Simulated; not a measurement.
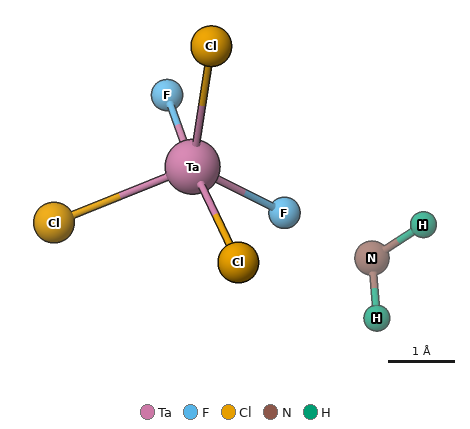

**Figure 1.** The input geometry (ball-and-stick view, seen at a tilt). Sticks mark near contacts. Bond lengths as drawn: Cl–Ta 2.29 to 2.34 Å, F–Ta 1.89 to 1.91 Å and H–N 1.05 Å.

**Geometry relaxation of TaNH2Cl3F2 (part 1 of 2)**

System: TaNH2Cl3F2, multiplicity 2.
Method: UKS PBE/def2-SVP.

It belongs to a series of runs on one base structure; here: end point A relaxed.

**Log**
```
The last accepted step is kept in [file] (removed where the run ends without a failure and the disk answers)
Engine: dft, x86_64-unknown-linux-gnu
Functional definition: PBE
  parameter kappa = 0.804
  parameter beta = 0.06672455060314922
  exchange = pbe_x(kappa = kappa, mu = beta*pi^2/3)
  correlation = pbe_c(beta = beta)
1473 factors; their error is unknown
mean field evaluation 1: about -46017.4739 eV, gradient 6.4e1 eV
mean field evaluation 2: about -45339.9058 eV, gradient 2.5e2 eV
mean field evaluation 4: about -46024.9249 eV, gradient 4.7e1 eV
mean field evaluation 8: about -46044.0500 eV, gradient 3.5e0 eV
mean field evaluation 16: about -46044.0264 eV, gradient 8.8e-2 eV
mean field -46044.02647340 eV, -1692.0867631352 hartree, gradient 4.5e-5 eV, S^2 0.752511; 0 other end points of the search recorded, 0 dependent functions left out
the calculation of the forces begins
reference -46044.02653841 eV, -1692.0867655245 hartree; 46, 45 occupied and 92, 93 virtual orbitals, 1473 factors
relax step   1: F+E_penalty+E_count = -46044.02647340 eV  Δ(F+E_penalty+E_count) = +0.000e0 eV  max|allowed force component| = 1.014e0 eV/Å  Δτ_max = 0.0000 Å  (40 SCF iters, accepted)
these checks for a lower state are left out or cut short: starts, cluster_reference, orbital_swaps, neighbouring_geometries, increment
1473 factors; their error is unknown
mean field evaluation 32: about -46044.0605 eV, gradient 7.3e-4 eV
mean field -46044.06048876 eV, -1692.0880131768 hartree, gradient 1.3e-5 eV, S^2 0.752619; 0 other end points of the search recorded, 0 dependent functions left out
[... from here on the field's lines of each further geometry are left out, up to the last ...]
relax step   2: F+E_penalty+E_count = -46044.06048876 eV  Δ(F+E_penalty+E_count) = -3.402e-2 eV  max|allowed force component| = 9.598e-1 eV/Å  Δτ_max = 0.1945 Å  (41 SCF iters, accepted)
relax step   3: F+E_penalty+E_count = -46044.08312825 eV  Δ(F+E_penalty+E_count) = -2.264e-2 eV  max|allowed force component| = 3.975e-1 eV/Å  Δτ_max = 0.1451 Å  (37 SCF iters, accepted)
relax step   4: F+E_penalty+E_count = -46044.08769860 eV  Δ(F+E_penalty+E_count) = -4.570e-3 eV  max|allowed force component| = 1.253e-1 eV/Å  Δτ_max = 0.0762 Å  (37 SCF iters, accepted)
relax step   5: F+E_penalty+E_count = -46044.08815278 eV  Δ(F+E_penalty+E_count) = -4.542e-4 eV  max|allowed force component| = 7.512e-2 eV/Å  Δτ_max = 0.0419 Å  (37 SCF iters, accepted)
relax step   6: F+E_penalty+E_count = -46044.08942626 eV  Δ(F+E_penalty+E_count) = -1.273e-3 eV  max|allowed force component| = 8.251e-2 eV/Å  Δτ_max = 0.0396 Å  (38 SCF iters, accepted)
relax step   7: F+E_penalty+E_count = -46044.09037013 eV  Δ(F+E_penalty+E_count) = -9.439e-4 eV  max|allowed force component| = 5.814e-2 eV/Å  Δτ_max = 0.0488 Å  (36 SCF iters, accepted)
relax step   8: F+E_penalty+E_count = -46044.09091110 eV  Δ(F+E_penalty+E_count) = -5.410e-4 eV  max|allowed force component| = 2.216e-1 eV/Å  Δτ_max = 0.0857 Å  (38 SCF iters, accepted)
relax step   9: F+E_penalty+E_count = -46044.09200170 eV  Δ(F+E_penalty+E_count) = -1.091e-3 eV  max|allowed force component| = 1.163e-1 eV/Å  Δτ_max = 0.0141 Å  (37 SCF iters, accepted)
relax step  10: F+E_penalty+E_count = -46044.09313999 eV  Δ(F+E_penalty+E_count) = -1.138e-3 eV  max|allowed force component| = 7.385e-2 eV/Å  Δτ_max = 0.0351 Å  (37 SCF iters, accepted)
relax step  11: F+E_penalty+E_count = -46044.09383837 eV  Δ(F+E_penalty+E_count) = -6.984e-4 eV  max|allowed force component| = 3.708e-1 eV/Å  Δτ_max = 0.0990 Å  (42 SCF iters, accepted)
relax step  12: F+E_penalty+E_count = -46044.09377333 eV  Δ(F+E_penalty+E_count) = +6.503e-5 eV  max|allowed force component| = 4.730e-1 eV/Å  Δτ_max = 0.0819 Å  (37 SCF iters, rejected (line search))
relax step  13: F+E_penalty+E_count = -46044.09681975 eV  Δ(F+E_penalty+E_count) = -2.981e-3 eV  max|allowed force component| = 1.666e-1 eV/Å  Δτ_max = 0.0402 Å  (36 SCF iters, accepted)
relax step  14: F+E_penalty+E_count = -46044.10035139 eV  Δ(F+E_penalty+E_count) = -3.532e-3 eV  max|allowed force component| = 6.781e-2 eV/Å  Δτ_max = 0.0739 Å  (37 SCF iters, accepted)
relax step  15: F+E_penalty+E_count = -46044.09578700 eV  Δ(F+E_penalty+E_count) = +4.564e-3 eV  max|allowed force component| = 7.288e-1 eV/Å  Δτ_max = 0.1367 Å  (41 SCF iters, rejected (line search))
relax step  16: F+E_penalty+E_count = -46044.10340886 eV  Δ(F+E_penalty+E_count) = -3.057e-3 eV  max|allowed force component| = 5.810e-2 eV/Å  Δτ_max = 0.0534 Å  (37 SCF iters, accepted)
relax step  17: F+E_penalty+E_count = -46044.10659830 eV  Δ(F+E_penalty+E_count) = -3.189e-3 eV  max|allowed force component| = 2.325e-1 eV/Å  Δτ_max = 0.0740 Å  (36 SCF iters, accepted)
relax step  18: F+E_penalty+E_count = -46044.10877277 eV  Δ(F+E_penalty+E_count) = -2.174e-3 eV  max|allowed force component| = 1.661e-1 eV/Å  Δτ_max = 0.0194 Å  (38 SCF iters, accepted)
relax step  19: F+E_penalty+E_count = -46044.11690798 eV  Δ(F+E_penalty+E_count) = -8.135e-3 eV  max|allowed force component| = 4.613e-1 eV/Å  Δτ_max = 0.1647 Å  (42 SCF iters, accepted)
relax step  20: F+E_penalty+E_count = -46044.08145280 eV  Δ(F+E_penalty+E_count) = +3.546e-2 eV  max|allowed force component| = 1.238e0 eV/Å  Δτ_max = 0.1927 Å  (41 SCF iters, rejected (line search))
relax step  21: F+E_penalty+E_count = -46044.13285311 eV  Δ(F+E_penalty+E_count) = -1.595e-2 eV  max|allowed force component| = 3.274e-1 eV/Å  Δτ_max = 0.0938 Å  (41 SCF iters, accepted)
relax step  22: F+E_penalty+E_count = -46044.14720400 eV  Δ(F+E_penalty+E_count) = -1.435e-2 eV  max|allowed force component| = 2.563e-1 eV/Å  Δτ_max = 0.1000 Å  (37 SCF iters, accepted)
relax step  23: F+E_penalty+E_count = -46044.17172912 eV  Δ(F+E_penalty+E_count) = -2.453e-2 eV  max|allowed force component| = 3.663e-1 eV/Å  Δτ_max = 0.1438 Å  (42 SCF iters, accepted)
relax step  24: F+E_penalty+E_count = -46044.18667290 eV  Δ(F+E_penalty+E_count) = -1.494e-2 eV  max|allowed force component| = 9.848e-1 eV/Å  Δτ_max = 0.1954 Å  (40 SCF iters, accepted)
relax step  25: F+E_penalty+E_count = -46044.22139776 eV  Δ(F+E_penalty+E_count) = -3.472e-2 eV  max|allowed force component| = 1.458e0 eV/Å  Δτ_max = 0.1944 Å  (41 SCF iters, accepted)
relax step  26: F+E_penalty+E_count = -46044.33391981 eV  Δ(F+E_penalty+E_count) = -1.125e-1 eV  max|allowed force component| = 3.646e-1 eV/Å  Δτ_max = 0.2000 Å  (42 SCF iters, accepted)
relax step  27: F+E_penalty+E_count = -46044.45221177 eV  Δ(F+E_penalty+E_count) = -1.183e-1 eV  max|allowed force component| = 5.493e-1 eV/Å  Δτ_max = 0.1983 Å  (41 SCF iters, accepted)
relax step  28: F+E_penalty+E_count = -46044.66432733 eV  Δ(F+E_penalty+E_count) = -2.121e-1 eV  max|allowed force component| = 8.101e-1 eV/Å  Δτ_max = 0.1952 Å  (41 SCF iters, accepted)
relax step  29: F+E_penalty+E_count = -46044.95916729 eV  Δ(F+E_penalty+E_count) = -2.948e-1 eV  max|allowed force component| = 7.040e-1 eV/Å  Δτ_max = 0.1941 Å  (40 SCF iters, accepted)
relax step  30: F+E_penalty+E_count = -46045.20103009 eV  Δ(F+E_penalty+E_count) = -2.419e-1 eV  max|allowed force component| = 5.432e-1 eV/Å  Δτ_max = 0.1948 Å  (41 SCF iters, accepted)
relax step  31: F+E_penalty+E_count = -46045.30043240 eV  Δ(F+E_penalty+E_count) = -9.940e-2 eV  max|allowed force component| = 7.668e-1 eV/Å  Δτ_max = 0.1992 Å  (40 SCF iters, accepted)
relax step  32: F+E_penalty+E_count = -46045.36421585 eV  Δ(F+E_penalty+E_count) = -6.378e-2 eV  max|allowed force component| = 5.899e-1 eV/Å  Δτ_max = 0.1935 Å  (41 SCF iters, accepted)
relax step  33: F+E_penalty+E_count = -46045.42587204 eV  Δ(F+E_penalty+E_count) = -6.166e-2 eV  max|allowed force component| = 6.836e-1 eV/Å  Δτ_max = 0.1942 Å  (43 SCF iters, accepted)
relax step  34: F+E_penalty+E_count = -46045.41585351 eV  Δ(F+E_penalty+E_count) = +1.002e-2 eV  max|allowed force component| = 1.277e0 eV/Å  Δτ_max = 0.1360 Å  (42 SCF iters, rejected (line search))
relax step  35: F+E_penalty+E_count = -46045.45353138 eV  Δ(F+E_penalty+E_count) = -2.766e-2 eV  max|allowed force component| = 5.160e-1 eV/Å  Δτ_max = 0.0680 Å  (42 SCF iters, accepted)
relax step  36: F+E_penalty+E_count = -46045.46959660 eV  Δ(F+E_penalty+E_count) = -1.607e-2 eV  max|allowed force component| = 1.123e-1 eV/Å  Δτ_max = 0.0837 Å  (40 SCF iters, accepted)
relax step  37: F+E_penalty+E_count = -46045.47228508 eV  Δ(F+E_penalty+E_count) = -2.688e-3 eV  max|allowed force component| = 8.028e-2 eV/Å  Δτ_max = 0.0406 Å  (37 SCF iters, accepted)
relax step  38: F+E_penalty+E_count = -46045.47410613 eV  Δ(F+E_penalty+E_count) = -1.821e-3 eV  max|allowed force component| = 3.395e-2 eV/Å  Δτ_max = 0.0511 Å  (36 SCF iters, accepted)
relax step  39: F+E_penalty+E_count = -46045.47482697 eV  Δ(F+E_penalty+E_count) = -7.208e-4 eV  max|allowed force component| = 3.773e-2 eV/Å  Δτ_max = 0.0173 Å  (35 SCF iters, accepted)
the calculation of the forces begins
reference -46045.47510127 eV, -1692.1399992278 hartree; 46, 45 occupied and 92, 93 virtual orbitals, 1473 factors
relax step  40: F+E_penalty+E_count = -46045.47503498 eV  Δ(F+E_penalty+E_count) = -2.080e-4 eV  max|allowed force component| = 1.302e-2 eV/Å  Δτ_max = 0.0071 Å  (36 SCF iters, accepted)
1473 factors; their error is unknown
mean field evaluation 320: about -46045.5641 eV, gradient 1.5e-1 eV
mean field evaluation 352: about -46043.5444 eV, gradient 4.2e0 eV
```

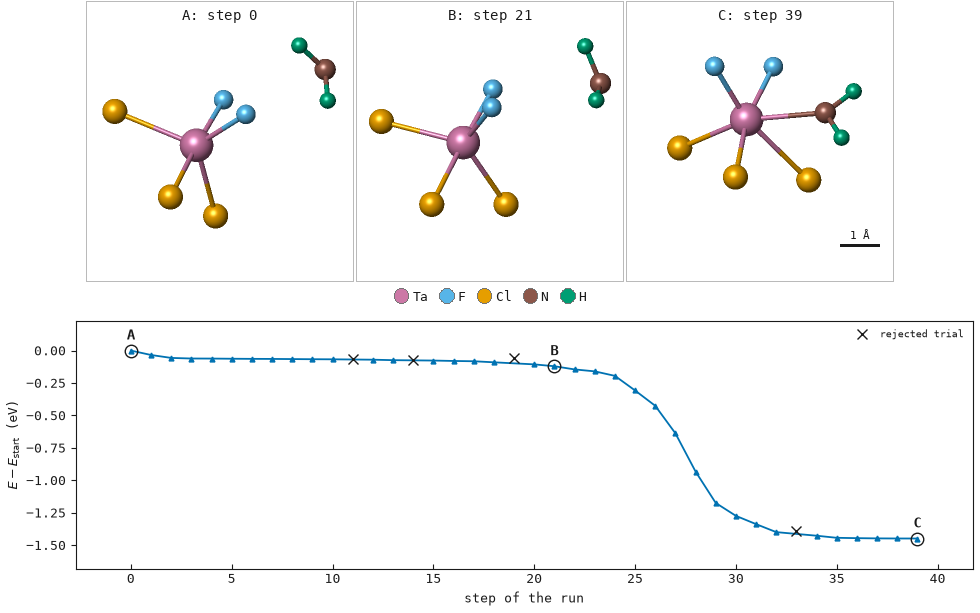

**Figure 2.** Frames of the relaxation (ball-and-stick view, seen at a tilt) above the curves, on which the letters mark them (the first geometry is step 0 here and step 1 in the log).

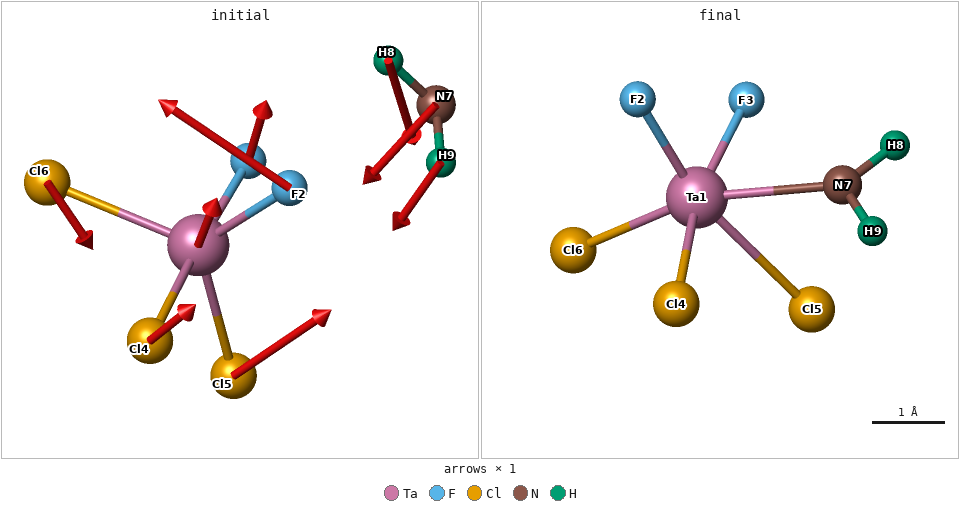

**Figure 3.** Before (left) and after (right) the relaxation, at one scale (ball-and-stick view, seen at a tilt). The red arrows give the displacements, at true length. After 39 geometry steps the energy has fallen by 1.449 eV. The largest force component goes from 1 to 0.013 eV/Å. The line search rejected the trial steps at points 11, 14, 19, 33 (counted from 0) and went back. F2 moves most after the best rigid fit: 2.25 Å. By element the largest moves are F 2.25 Å, H 2.04 Å, Cl 1.85 Å, N 1.63 Å, Ta 0.94 Å. Among the contacts that change: Ta1–N7 4.341 → 2.182 Å, Ta1–Cl5 2.294 → 2.480 Å, Ta1–F2 1.906 → 1.884 Å, Ta1–Cl6 2.294 → 2.313 Å. New bonds form: Ta1–N7 (4.34 → 2.18 Å). Among the angles that change: F2–Ta1–Cl5 122.7° → 165.7°, Cl5–Ta1–Cl6 115.1° → 91.4°, F2–Ta1–Cl6 122.1° → 102.6°. (Atoms are counted from 1 in the order of the input.)

```
mean field -46045.47503498 eV, -1692.1399967915 hartree, gradient 2.3e-5 eV, S^2 0.755098; 3 other end points of the search recorded, 0 dependent functions left out
the calculation of the forces begins
reference -46045.47510127 eV, -1692.1399992278 hartree; 46, 45 occupied and 92, 93 virtual orbitals, 1473 factors
Total energy: -46045.47510127 eV, -1692.1399992278 hartree
Atom 0 at     0.737963    -0.480792    -0.122898 Å, force    -0.008218    -0.009058    -0.013025 eV/Å
Atom 1 at     1.334180    -2.207979    -0.582561 Å, force     0.001810     0.000198    -0.000853 eV/Å
Atom 2 at     1.190201    -0.890916     1.675942 Å, force     0.004808     0.001764     0.004478 eV/Å
Atom 3 at     0.886329     0.158612    -2.381261 Å, force     0.003561    -0.000640     0.001446 eV/Å
Atom 4 at     0.552582     1.889516     0.581467 Å, force     0.000326     0.006280     0.002832 eV/Å
Atom 5 at    -1.552047    -0.763430     0.032239 Å, force    -0.002381     0.000202     0.003776 eV/Å
Atom 6 at     2.674766     0.514411     0.022849 Å, force    -0.011445    -0.001911    -0.010582 eV/Å
Atom 7 at     3.161155     0.633343     0.925293 Å, force     0.005855     0.001583     0.010954 eV/Å
Atom 8 at     3.064871     1.147234    -0.691070 Å, force     0.005683     0.001581     0.000974 eV/Å
Dipole moment:     0.616637     0.346628     0.074092 e Å
```

**Trajectory as extended XYZ (Å, eV, eV/Å), 23 of the 40 frames kept, from step=1 to step=40**
```
9
Properties=species:S:1:pos:R:3:forces:R:3 step=1 energy=-46044.02647
Ta   -0.0823   -0.0137   -0.0711    0.7593  -0.0018  -0.0067
F     1.8218   -0.0626   -0.1466   -1.0140  -0.0377  -0.0679
F     0.1305   -0.0490    1.8109    0.0055  -0.0047  -0.0017
Cl   -0.0573    0.0201   -2.4154   -0.0068   0.0004  -0.0151
Cl   -1.2679    1.9454    0.0648    0.0062  -0.0023  -0.0007
Cl   -1.3483   -1.9250    0.0067   -0.0032  -0.0026  -0.0007
N     4.2186    0.2183    0.4712    0.3086   0.0365   0.0683
H     4.3193   -0.7910    0.2132   -0.0294   0.0257   0.0069
H     4.3157    0.6576   -0.4737   -0.0262  -0.0134   0.0175
9
Properties=species:S:1:pos:R:3:forces:R:3 step=3 energy=-46044.08313
Ta   -0.1336   -0.0207   -0.0849   -0.0052  -0.0180  -0.0424
F     1.7417   -0.0919   -0.1729   -0.0198  -0.0025  -0.0180
F     0.0957   -0.0588    1.7961   -0.0038   0.0006   0.0146
Cl   -0.1361    0.0241   -2.4309    0.0023   0.0029   0.0176
Cl   -1.3008    1.9491    0.0661    0.0083   0.0055   0.0085
Cl   -1.4021   -1.9304   -0.0035   -0.0006   0.0033   0.0086
N     4.5528    0.2399    0.4830   -0.1603  -0.2627  -0.3975
H     4.3105   -0.7651    0.2658    0.0992   0.2774   0.1606
H     4.3219    0.6538   -0.4588    0.0800  -0.0064   0.2479
9
Properties=species:S:1:pos:R:3:forces:R:3 step=5 energy=-46044.08815
Ta   -0.1575   -0.0286   -0.0920   -0.0306  -0.0519  -0.0373
F     1.7141   -0.1299   -0.2139    0.0395   0.0075   0.0406
F     0.0938   -0.0729    1.7864    0.0169   0.0032   0.0117
Cl   -0.1852    0.0256   -2.4329   -0.0116   0.0061  -0.0596
Cl   -1.3023    1.9518    0.0735    0.0004   0.0310   0.0222
Cl   -1.4488   -1.9219   -0.0047   -0.0037  -0.0004   0.0180
N     4.6445    0.2484    0.4708    0.0230   0.0217   0.0496
H     4.3274   -0.7351    0.3189   -0.0170  -0.0751   0.0199
H     4.3641    0.6625   -0.4461   -0.0168   0.0580  -0.0650
9
Properties=species:S:1:pos:R:3:forces:R:3 step=6 energy=-46044.08943
Ta   -0.1440   -0.0358   -0.1016   -0.0241  -0.0119   0.0304
F     1.7276   -0.1420   -0.2268    0.0187  -0.0061   0.0207
F     0.1142   -0.0809    1.7762    0.0297  -0.0048   0.0083
Cl   -0.1840    0.0275   -2.4420   -0.0182  -0.0035  -0.0440
Cl   -1.2692    1.9539    0.0867   -0.0043   0.0251  -0.0063
Cl   -1.4494   -1.9186    0.0055   -0.0019  -0.0041  -0.0151
N     4.6257    0.2566    0.4694    0.0277   0.0825   0.0121
H     4.2959   -0.7257    0.3411   -0.0262  -0.0695  -0.0097
H     4.3332    0.6650   -0.4486   -0.0016  -0.0076   0.0035
```

Time and hardware: the PBE/def2-SVP relaxation behind this (9 atoms in its input) took 2.9 min (wall time) on 4 threads of Intel Xeon Platinum 8259CL (Skylake/Cascade Lake), with a peak memory of 0.31 GiB. Launch command: `dft run input.yaml --threads 4 --pin off --max-ram 5120MiB --backend cpu --events-out ev --progress --plain --runs-dir out`. The host was shared, so the time is rough. The program was a development build.
